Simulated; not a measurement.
## Run report: Si2NH6Cl, single-point calculation

Si2NH6Cl, multiplicity 3, computed with wB97X/6-31G*, UKS.

The run did not end well. The geometry is that of the parent species in another charge or spin state. The geometry comes from this level: PBE0-D4/def2-TZVP.

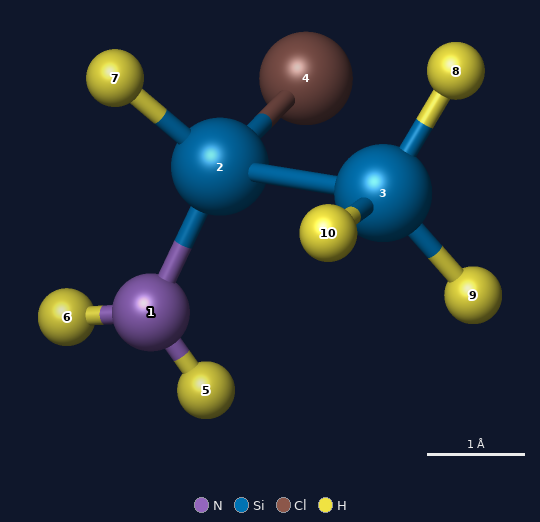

*The structure as given in the input (ball-and-stick view, seen at a tilt; atoms are numbered from 1 in the order of the input).*

The input:
```yaml
basis:
  gaussian: {orbitals: 6-31G_st_-spherical.json}
crystal:
  periodic: [false, false, false]
  atoms:
    - {symbol: "N", position_ang: [-0.500400, 1.640400, -0.476600]}
    - {symbol: Si, position_ang: [-0.088700, 0.024400, -0.834700]}
    - {symbol: Si, position_ang: [0.678000, -1.030800, 1.103600]}
    - {symbol: Cl, position_ang: [-1.669600, -1.135800, -1.538400]}
    - {symbol: H, position_ang: [-1.066800, 1.857300, 0.327900]}
    - {symbol: H, position_ang: [-0.657600, 2.302300, -1.220500]}
    - {symbol: H, position_ang: [0.889100, 0.060000, -1.948200]}
    - {symbol: H, position_ang: [0.872200, -2.482600, 0.855100]}
    - {symbol: H, position_ang: [-0.336100, -0.853800, 2.179500]}
    - {symbol: H, position_ang: [1.962900, -0.432600, 1.555400]}
hamiltonian: {xc: {name: wB97X}}
magnetization: {spin_polarized: true, initial_magnetization: 2}
output: {orbitals: {seedname: orbitals}}
accuracy: high
```

Hardware: 1 thread of Arm Neoverse V1, 24 GiB of memory available, shared host.

Launched with:
```bash
dft run job.yaml --threads 1 --pin off --max-ram 3480MiB --events-out events.jsonl --progress --plain --runs-dir runs
```

The program's output:
```
Functional definition: wB97X
  name "wB97X"
  parameter omega = 0.3/bohr
  parameter cx = 0.157706
  parameter cx1 = 0.726479
  parameter cx2 = 1.04760
  parameter cx3 = -5.70635
  parameter cx4 = 13.2794
  parameter css1 = -4.33879
  parameter css2 = 18.2308
  parameter css3 = -31.7430
  parameter css4 = 17.2901
  parameter cos1 = 2.37031
  parameter cos2 = -11.3995
  parameter cos3 = 6.58405
  parameter cos4 = -3.78132
  exchange = spin_sum(e_x_unif_sr(omega)*poly(b97_u_x, 1 - cx, cx1, cx2, cx3, cx4)) + cx*exact_x_sr(omega)
      + exact_x_lr(omega)
  correlation = spin_sum(e_c_pw_same_spin*poly(b97_u_same, 1, css1, css2, css3, css4))
      + integral(e_c_pw_opposite_spin*poly(b97_u_opposite, 1, cos1, cos2, cos3, cos4))
1819 factors; integrals over basis functions are off by at most 3.5e-9 eV
414 factors; integrals over basis functions are off by at most 2.9e-9 eV
mean field evaluation 1: about -29853.6062 eV, gradient 3.2e1 eV
mean field evaluation 2: about -29849.6457 eV, gradient 4.3e1 eV
mean field evaluation 4: about -29858.2876 eV, gradient 1.5e0 eV
mean field evaluation 8: about -29858.5479 eV, gradient 5.2e-1 eV
mean field evaluation 16: about -29858.5924 eV, gradient 8.0e-2 eV
mean field evaluation 32: about -29858.5939 eV, gradient 9.2e-4 eV
mean field evaluation 64: about -29858.5939 eV, gradient 3.3e-7 eV
```

Outcome:

| quantity | value |
| --- | --- |
| outcome | stopped at the time limit |
| wall time | 3.5 min |
| peak memory | 0.98 GiB |

What went wrong:

The run was cut off by its time limit, so the output is incomplete.
